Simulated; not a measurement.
# HfN/PtO₂/TaC, plane by plane

A film of PtO₂ between HfN and TaC, with empty space beyond the electrodes. The picture shows the structure after relaxing the atoms with PBE with D3(BJ) dispersion.

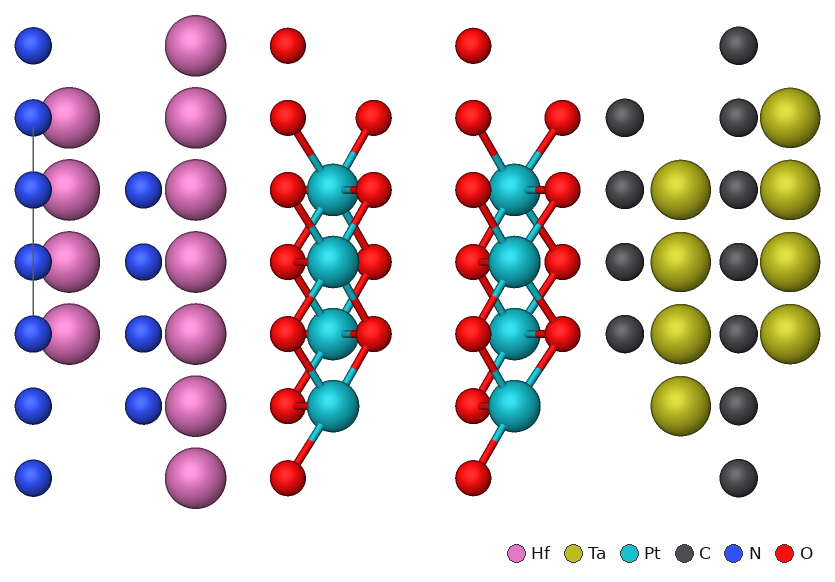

Left to right the picture shows four planes of HfN, six planes that each hold Pt or O, and four planes of TaC. From its first to its last plane the PtO₂ film measures 6.10 Å. Next to it the electrodes' nearest planes stand 2.05 Å away on the left and 1.39 Å on the right. To share one net in the plane, the materials are stretched (+) or compressed (−) along the interface: PtO₂ by +2.7 % and TaC by +1.1 %.

```
plane  atoms  distance to the next (Å)
    1    1 N                      0.80
    2   1 Hf                      1.65
    3    1 N                      1.16
    4   1 Hf                      2.05
    5    1 O                      1.00
    6   1 Pt                      0.90
    7    1 O                      2.21
    8    1 O                      0.91
    9   1 Pt                      1.07
   10    1 O                      1.39
   11    1 C                      1.24
   12   1 Ta                      1.29
   13    1 C                      1.14
   14   1 Ta
```

The run (relaxation of atoms, PBE+D3(BJ), HfTaPtCNO2, 14 atoms, k-mesh 8×8×1, cutoff 420 eV) took 2.4 min on 4 threads of Arm Neoverse V1, shared host.
